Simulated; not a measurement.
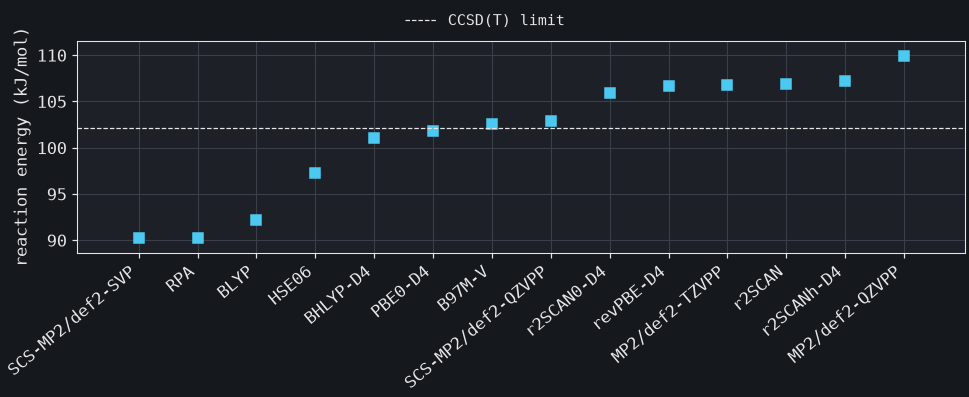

Electronic reaction energy of CH₆ClNSi (C[SiH](N)Cl) + H₂ ([H][H]) → CH₇NSi (C[SiH2]N) + HCl (Cl) (SMILES in brackets) at several levels (functionals in def2-TZVPP unless a basis is named), isolated molecules at PBE0-D4 triple-zeta geometries, minima by their frequencies, no zero-point or thermal terms. The line is frozen-core CCSD(T) at the basis limit (MP2 extrapolated from triple and quadruple zeta, plus CCSD(T) less MP2 in a smaller set). RPA holds a correlation term that converges slowly with the basis, so part of the distance to the limit is basis error. No dispersion term is added to BLYP, HSE06 and r2SCAN. The distance of SCS-MP2/def2-SVP, SCS-MP2/def2-QZVPP, MP2/def2-TZVPP and MP2/def2-QZVPP to the limit includes basis error. The limit lies 5.6 kJ/mol from CCSD(T)/def2-TZVPP, so the line itself is uncertain by a part of that.

### What do zero-point energy and temperature add?

Zero-point change 5.9 kJ/mol; at 298.15 K and 1 bar the CCSD(T) limit plus thermal terms gives an enthalpy of reaction of 106.2 and a free energy of 97.4 kJ/mol (harmonic PBE0-D4 modes, ideal gas).

### Give the values.

| level | kJ/mol | less CCSD(T) limit |
| --- | --- | --- |
| SCS-MP2/def2-SVP | 90.2 | −11.9 |
| RPA | 90.2 | −11.9 |
| BLYP | 92.1 | −10.0 |
| HSE06 | 97.3 | −4.8 |
| BHLYP-D4 | 101.1 | −1.0 |
| PBE0-D4 | 101.8 | −0.3 |
| B97M-V | 102.5 | 0.4 |
| SCS-MP2/def2-QZVPP | 102.9 | 0.7 |
| r2SCAN0-D4 | 105.9 | 3.8 |
| revPBE-D4 | 106.6 | 4.5 |
| MP2/def2-TZVPP | 106.8 | 4.7 |
| r2SCAN | 106.8 | 4.7 |
| r2SCANh-D4 | 107.2 | 5.1 |
| MP2/def2-QZVPP | 109.9 | 7.8 |
| CCSD(T) limit | 102.1 | 0.0 |
